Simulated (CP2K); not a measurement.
# Core excitations of methanimine at the C K edge

Methanimine (CH₃N) as a free molecule: its C 1s excitations, computed by linear-response time-dependent DFT in CP2K (PBE with 45 % exact exchange, aug-cc-pVTZ basis) at a relaxed geometry; the core level is corrected by the GW2X method. Each line is drawn as a Gaussian of 0.6 eV full width. The dashed line marks the ionisation threshold.

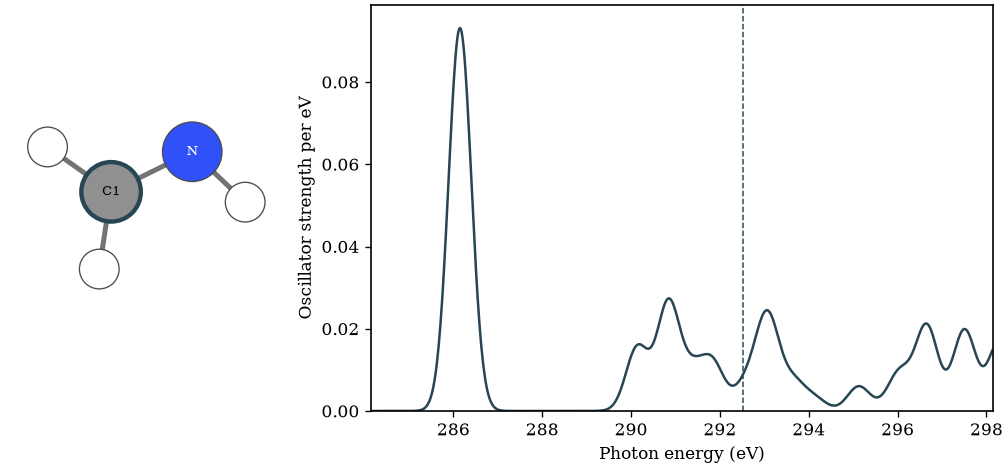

The first maximum lies at 286.1 eV, 6.4 eV below the threshold at 292.5 eV. C 1s lines computed in this way lie anywhere from about right to 2.5 eV too high, depending on the molecule; vibrations are left out. Lines above the threshold stand for a continuum and depend on the basis set.

The run (CP2K, core-level spectrum, PBEh(45%), all-electron, CH3N, 5 atoms, basis aug-cc-pVTZ) took 18 s on 2 threads of Arm Neoverse V1, shared host.
